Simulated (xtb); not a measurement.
## B₂H₄ (charge −1): frequency calculation

B₂H₄, charge −1, multiplicity 2, computed with GFN2-xTB (xtb 6.7.1).

The geometry was optimised with GFN2-xTB.

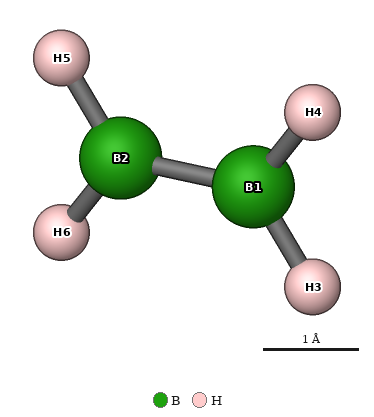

The structure as given in the input (ball-and-stick view, seen at a tilt; atoms are numbered from 1 in the order of the input).

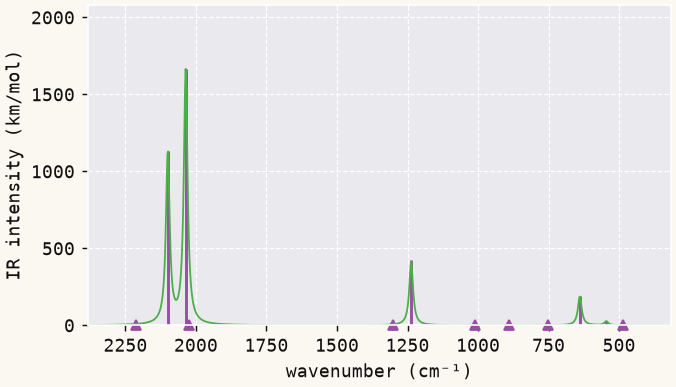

Harmonic infrared spectrum, unscaled: sticks (degenerate modes added up, dark ones marked on the axis) with a Lorentzian envelope of 16 cm⁻¹ full width, scaled to the tallest stick. 12 modes from 486 to 2214 cm⁻¹, none imaginary. The strongest line is at 2036 cm⁻¹ (1665 km/mol). All modes, in cm⁻¹ (km/mol): 486 (0.0), 545 (27), 639 (190), 751 (0.0), 889 (0.0), 1011 (0.0), 1237 (423), 1301 (0.0), 2023 (0.0), 2036 (1665), 2100 (1131), 2214 (0.0).

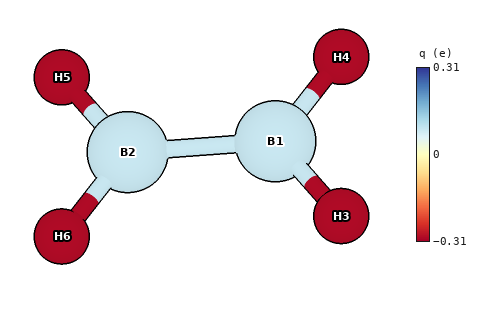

Mulliken charges, as the colour of each atom (ball-and-stick view, seen at a tilt; atoms are numbered from 1 in the order of the input). By element: B +0.09 and H −0.29 e.

The input and output of the run follow.

**The input (start.xyz)**
```
6

B     -0.17184    -0.77247    -0.02587
B      0.17178     0.77240     0.02584
H     -0.57797    -1.43860     0.92288
H     -0.07328    -1.48595    -1.02086
H      0.57794     1.43866    -0.92278
H      0.07337     1.48595     1.02080
```

**File xtb.inp**
```
$hess
   step=0.005
$end
```

Command:
```bash
xtb start.xyz -c -1 -u 1 --input xtb.inp --hess --gfn2 -P 1 | tee out.txt
```

**Log**
```
* xtb version 6.7.1
   ID    Z sym.   atoms
    1    5 B      1, 2
    2    1 H      3-6

           -------------------------------------------------
          |                Calculation Setup                |
           -------------------------------------------------

          program call               : xtb start.xyz -c -1 -u 1 --input xtb.inp --hess --gfn2 -P 1
          coordinate file            : start.xyz
          omp threads                :                     1

           -------------------------------------------------
          |                 G F N 2 - x T B                 |
           -------------------------------------------------

      * Hamiltonian:
        H0-scaling (s, p, d)           1.850000    2.230000    2.230000
        zeta-weighting                 0.500000
      * Dispersion:
        s8                             2.700000
        a1                             0.520000
        a2                             5.000000
        s9                             5.000000
      * Repulsion:
        kExp                           1.500000    1.000000
        rExp                           1.000000
      * Coulomb:
        alpha                          2.000000
        third order                    shell-resolved
        anisotropic                    true
        a3                             3.000000
        a5                             4.000000
        cn-shift                       1.200000
        cn-exp                         4.000000
        max-rad                        5.000000

          ...................................................
          :                      SETUP                      :
          :.................................................:
          :  # basis functions                  12          :
          :  # atomic orbitals                  12          :
          :  # shells                            8          :
          :  # electrons                        11          :
          :  max. iterations                   250          :
          :  Hamiltonian                  GFN2-xTB          :
          :  restarted?                      false          :
          :  GBSA solvation                  false          :
          :  PC potential                    false          :
          :  electronic temp.          300.0000000     K    :
          :  accuracy                    1.0000000          :
          :  -> integral cutoff          0.2500000E+02      :
          :  -> integral neglect         0.1000000E-07      :
          :  -> SCF convergence          0.1000000E-05 Eh   :
          :  -> wf. convergence          0.1000000E-03 e    :
          :  Broyden damping             0.4000000          :
          :  net charge                         -1          :
          :  unpaired electrons                  1          :
          ...................................................

 iter      E             dE          RMSdq      gap      omega  full diag
   1     -4.4276170 -0.442762E+01  0.134E+01    3.93       0.0  T
   2     -4.6297147 -0.202098E+00  0.887E+00    3.92       1.0  T
   3     -4.6478144 -0.180997E-01  0.457E+00    3.91       1.0  T
   4     -4.6497654 -0.195101E-02  0.473E-01    3.91       1.0  T
   5     -4.6497605  0.488117E-05  0.157E-01    3.90       1.0  T
   6     -4.6497709 -0.104024E-04  0.275E-02    3.90       1.5  T
   7     -4.6497723 -0.137824E-05  0.844E-03    3.90       4.8  T
   8     -4.6497724 -0.727833E-07  0.277E-03    3.90      14.7  T
   9     -4.6497724  0.305026E-07  0.440E-03    3.90       9.3  T
  10     -4.6497724 -0.480140E-07  0.657E-05    3.90     621.4  T
  11     -4.6497724 -0.109761E-10  0.187E-05    3.90    2187.9  T

   *** convergence criteria satisfied after 11 iterations ***

         #    Occupation            Energy/Eh            Energy/eV
      -------------------------------------------------------------
         1        2.0000           -0.2342231              -6.3735
         2        2.0000           -0.2167403              -5.8978
         3        2.0000           -0.1756048              -4.7784
         4        2.0000           -0.1519076              -4.1336
         5        2.0000           -0.1037637              -2.8236
         6        1.0000           -0.0187698              -0.5108 (HOMO)
         7                          0.1246711               3.3925 (LUMO)
         8                          0.3719077              10.1201
         9                          0.5476513              14.9024
        10                          0.5639392              15.3456
        11                          0.6318600              17.1938
        12                          0.8181073              22.2618
      -------------------------------------------------------------
                  HL-Gap            0.1434410 Eh            3.9032 eV
             Fermi-level           -0.0041581 Eh           -0.1131 eV

 SCC (total)                   0 d,  0 h,  0 min,  0.004 sec
 SCC setup                      ...        0 min,  0.000 sec (  3.495%)
 Dispersion                     ...        0 min,  0.000 sec (  1.315%)
 classical contributions        ...        0 min,  0.000 sec (  0.698%)
 integral evaluation            ...        0 min,  0.000 sec ( 10.240%)
 iterations                     ...        0 min,  0.003 sec ( 60.562%)
 molecular gradient             ...        0 min,  0.001 sec ( 19.417%)
 printout                       ...        0 min,  0.000 sec (  3.799%)

         :::::::::::::::::::::::::::::::::::::::::::::::::::::
         ::                     SUMMARY                     ::
         :::::::::::::::::::::::::::::::::::::::::::::::::::::
         :: total energy              -4.606795911425 Eh    ::
         :: gradient norm              0.000058930719 Eh/a0 ::
         :: HOMO-LUMO gap              3.903227263630 eV    ::
         ::.................................................::
         :: SCC energy                -4.649772308790 Eh    ::
         :: -> isotropic ES            0.174776205259 Eh    ::
         :: -> anisotropic ES          0.018530806811 Eh    ::
         :: -> anisotropic XC          0.000569938637 Eh    ::
         :: -> dispersion             -0.003813025478 Eh    ::
         :: repulsion energy           0.042976397364 Eh    ::
         :: add. restraining           0.000000000000 Eh    ::
         :: total charge              -1.000000000000 e     ::
         :::::::::::::::::::::::::::::::::::::::::::::::::::::

           -------------------------------------------------
          |                Numerical Hessian                |
           -------------------------------------------------
step length          :   0.00500
SCC accuracy         :   0.30000
Hessian scale factor :   1.00000
frozen atoms in %    :   0.00000    0
RMS gradient         :   0.00006
estimated CPU  time      0.00 min

writing file <hessian>.

 projected vibrational frequencies (cm⁻¹)
eigval :       -0.00    -0.00    -0.00     0.00     0.00     0.00
eigval :      485.88   545.39   639.27   751.13   889.47  1011.42
eigval :     1237.03  1300.71  2023.29  2036.46  2099.76  2213.83
           -------------------------------------------------
          |                Property Printout                |
           -------------------------------------------------

    * Orbital Energies and Occupations

         #    Occupation            Energy/Eh            Energy/eV
      -------------------------------------------------------------
         1        2.0000           -0.2342233              -6.3735
         2        2.0000           -0.2167405              -5.8978
         3        2.0000           -0.1756049              -4.7785
         4        2.0000           -0.1519077              -4.1336
         5        2.0000           -0.1037640              -2.8236
         6        1.0000           -0.0187701              -0.5108 (HOMO)
         7                          0.1246708               3.3925 (LUMO)
         8                          0.3719075              10.1201
Molecule has the following symmetry elements: (i) 3*(C2) 3*(sigma)
It seems to be the D2h point group
         9                          0.5476511              14.9023
        10                          0.5639390              15.3456
        11                          0.6318598              17.1938
        12                          0.8181070              22.2618
      -------------------------------------------------------------
                  HL-Gap            0.1434410 Eh            3.9032 eV
             Fermi-level           -0.0041584 Eh           -0.1132 eV

     #   Z          covCN         q      C6AA      α(0)
     1   5 B        2.792     0.088    19.985     7.472
     2   5 B        2.792     0.088    19.985     7.472
     3   1 H        0.909    -0.294    21.596     7.269
     4   1 H        0.909    -0.294    21.594     7.269
     5   1 H        0.909    -0.294    21.596     7.270
     6   1 H        0.909    -0.294    21.597     7.270

 Mol. C6AA /au·bohr⁶  :        757.353925
 Mol. C8AA /au·bohr⁸  :      14646.100494
 Mol. α(0) /au        :         44.022357

Wiberg/Mayer (AO) data.
largest (>0.10) Wiberg bond orders for each atom

 ---------------------------------------------------------------------------
     #   Z sym  total        # sym  WBO       # sym  WBO       # sym  WBO
 ---------------------------------------------------------------------------
     1   5 B    3.315 --     2 B    1.502     4 H    0.904     3 H    0.904
     2   5 B    3.315 --     1 B    1.502     5 H    0.904     6 H    0.904
     3   1 H    0.913 --     1 B    0.904
     4   1 H    0.913 --     1 B    0.904
     5   1 H    0.913 --     2 B    0.904
     6   1 H    0.913 --     2 B    0.904
 ---------------------------------------------------------------------------

Topologies differ in total number of bonds
Writing topology from bond orders to xtbtopo.mol

molecular dipole:
                 x           y           z       tot (Debye)
 q only:       -0.000      -0.000      -0.000
   full:       -0.000      -0.000      -0.000       0.000
molecular quadrupole (traceless):
                xx          xy          yy          xz          yz          zz
 q only:        5.600      -2.838      -6.275       1.449      -0.578       0.674
  q+dip:        3.612      -1.835      -4.065       0.930      -0.373       0.453
   full:        5.342      -2.568      -5.363       1.552      -0.546       0.021

           -------------------------------------------------
          |               Frequency Printout                |
           -------------------------------------------------
 projected vibrational frequencies (cm⁻¹)
eigval :       -0.00    -0.00    -0.00     0.00     0.00     0.00
eigval :      485.88   545.39   639.27   751.13   889.47  1011.42
eigval :     1237.03  1300.71  2023.29  2036.46  2099.76  2213.83
 reduced masses (amu)
   1:  6.29   2:  7.54   3:  5.31   4:  8.16   5:  6.42   6:  7.97   7:  1.01   8:  1.48
   9:  2.55  10:  4.94  11:  5.06  12:  7.16  13:  2.12  14:  4.09  15:  1.78  16:  2.08
  17:  1.44  18:  1.58
 IR intensities (km·mol⁻¹)
   1:  9.33   2: 27.23   3: 13.11   4: 31.79   5:  6.40   6: 26.08   7:  0.00   8: 26.63
   9:190.06  10:  0.00  11:  0.00  12:  0.00  13:423.07  14:  0.00  15:  0.00  16:******
  17:******  18:  0.00
 Raman intensities (Ä⁴*amu⁻¹)
   1:  0.00   2:  0.00   3:  0.00   4:  0.00   5:  0.00   6:  0.00   7:  0.00   8:  0.00
   9:  0.00  10:  0.00  11:  0.00  12:  0.00  13:  0.00  14:  0.00  15:  0.00  16:  0.00
  17:  0.00  18:  0.00
 output can be read by thermo (or use thermo option).
 writing <g98.out> molden fake output.
 recommended (thermochemical) frequency scaling factor: 1.0
           -------------------------------------------------
          |             Thermodynamic Functions             |
           -------------------------------------------------

d2h symmetry found (for desy threshold:  0.10E+00) used in thermo

          ...................................................
          :                      SETUP                      :
          :.................................................:
          :  # frequencies                          12      :
          :  # imaginary freq.                       0      :
          :  linear?                             false      :
          :  only rotor calc.                    false      :
          :  symmetry                              d2h      :
          :  rotational number                       4      :
          :  scaling factor                  1.0000000      :
          :  rotor cutoff                   50.0000000 cm⁻¹ :
          :  imag. cutoff                  -20.0000000 cm⁻¹ :
          :.................................................:

    mode    ω/cm⁻¹     T·S(HO)/kcal·mol⁻¹    T·S(FR)/kcal·mol⁻¹   T·S(vib)
   ------------------------------------------------------------------------
   ------------------------------------------------------------------------

   temp. (K)  partition function   enthalpy   heat capacity  entropy
                                   cal/mol     cal/K/mol   cal/K/mol   J/K/mol
 298.15  VIB   1.32                  489.091      5.359      2.188
         ROT   946.                  888.752      2.981     16.598
         INT  0.125E+04             1377.843      8.340     18.786
         TR   0.126E+27             1481.254      4.968     35.647
         TOT                        2859.0969    13.3083    54.4321   227.7438

       T/K    H(0)-H(T)+PV         H(T)/Eh          T*S/Eh         G(T)/Eh
   ------------------------------------------------------------------------
    298.15    0.455626E-02    0.392610E-01    0.258624E-01    0.133986E-01
   ------------------------------------------------------------------------

         :::::::::::::::::::::::::::::::::::::::::::::::::::::
         ::                  THERMODYNAMIC                  ::
         :::::::::::::::::::::::::::::::::::::::::::::::::::::
         :: total free energy          -4.593397322770 Eh   ::
         ::.................................................::
         :: total energy               -4.606795911426 Eh   ::
         :: zero point energy           0.034704764716 Eh   ::
         :: G(RRHO) w/o ZPVE           -0.021306176060 Eh   ::
         :: G(RRHO) contrib.            0.013398588656 Eh   ::
         :::::::::::::::::::::::::::::::::::::::::::::::::::::

           -------------------------------------------------
          | TOTAL ENERGY               -4.606795911426 Eh   |
          | TOTAL ENTHALPY             -4.567534885799 Eh   |
          | TOTAL FREE ENERGY          -4.593397322770 Eh   |
          | GRADIENT NORM               0.000058932925 Eh/α |
          | HOMO-LUMO GAP               3.903227394105 eV   |
           -------------------------------------------------

------------------------------------------------------------------------
------------------------------------------------------------------------
 total:
 *  cpu-time:     0 d,  0 h,  0 min,  0.114 sec
 * ratio c/w:     0.867 speedup
 SCF:
 *  cpu-time:     0 d,  0 h,  0 min,  0.004 sec
 * ratio c/w:     0.999 speedup
 analytical hessian:
 *  cpu-time:     0 d,  0 h,  0 min,  0.086 sec
 * ratio c/w:     0.981 speedup
```

**Standard error**
```
normal termination of xtb
```

**Results in brief**

- outcome: converged
- electrons treated: 11
- total energy: −4.606796 hartree
- dispersion energy: −0.003813 hartree
- basis functions: 12
- zero-point energy: 0.034705 hartree
- wavenumbers, lowest and highest: 486 and 2214 cm⁻¹
- hardware: 1 thread of Intel Xeon @ 2.50GHz (Skylake/Cascade Lake), 189 GiB of memory available, shared host
- peak memory: 0.071 GiB

**Remarks**

Settings noted for this run: method = gfn2-xtb; task = frequencies; x = {"hess_step": 0.005}; geo = {"prev": "A"}. Also noted for this run: no spin polarisation: high-spin states lie too high.
